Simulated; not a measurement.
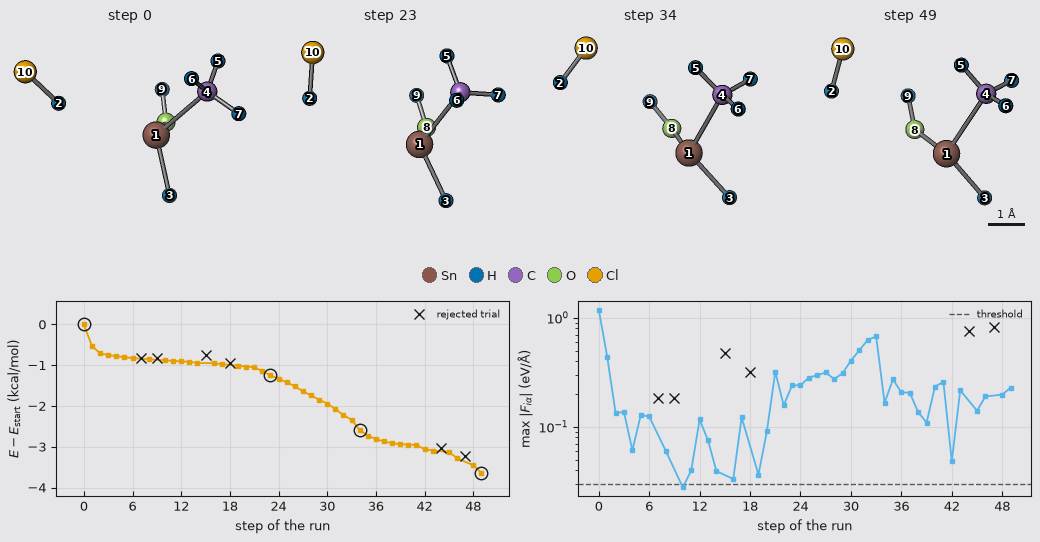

Frames of a relaxation of CH$_{6}$ClOSn (multiplicity 2), marked on the history of the run. Style: ball-and-stick. Shown from a free direction.

The run was meant to prepare an end point of a later path (reaction) calculation, from a guessed geometry; whether the relaxed structure still is that end point isn't judged here.

The calculation used UKS BHLYP/def2-SVP. Set-up: collinear spin; force threshold 0.03 eV/Å; at most 50 steps.

**Describe the path.**

The relaxation stopped without meeting its thresholds, so the last structure isn't shown to be converged. It used up its limit of 50 steps. Over 43 accepted moves (49 points after the start) the energy falls by 3.63 kcal/mol. Largest force component: 1.2 eV/Å at the start, 0.23 eV/Å at the end. The line search rejected the trial steps at points 7, 9, 15, 18, 44, 47 of the run, counted from 0. The forces were under the threshold at step 10 (counted from 0), but the run went on from there. The atom that moves furthest after the best rigid fit is Cl10 (1.52 Å). By element the largest moves are Cl 1.52 Å, H 1.42 Å, O 1.09 Å, Sn 0.69 Å, C 0.12 Å. Among the contacts that change: H2–Cl10 1.331 → 1.290 Å, Sn1–O8 1.987 → 1.996 Å, Sn1–H3 1.724 → 1.731 Å. Among the angles between lasting bonds that change: Sn1–O8–H9 115.5° → 112.4°. Among other motions, groups turn about Sn1–C4 by about 40°, Sn1–O8 by about 30°. Cost: 2.7 min on 4 threads of Arm Neoverse V1, with other jobs on the host, peak memory 0.33 GiB. From step 0 to 23: H and Cl atoms move most (0.99 Å), energy −1.25 kcal/mol. From step 23 to 34: Cl10 moves most (0.87 Å), energy −1.34 kcal/mol. From step 34 to 49: H2 moves most (0.93 Å), energy −1.04 kcal/mol.

Limits of the set-up: the start holds two separate molecules, 2.9 Å apart at their closest, whose relative position is a soft coordinate and is computed without a dispersion correction.
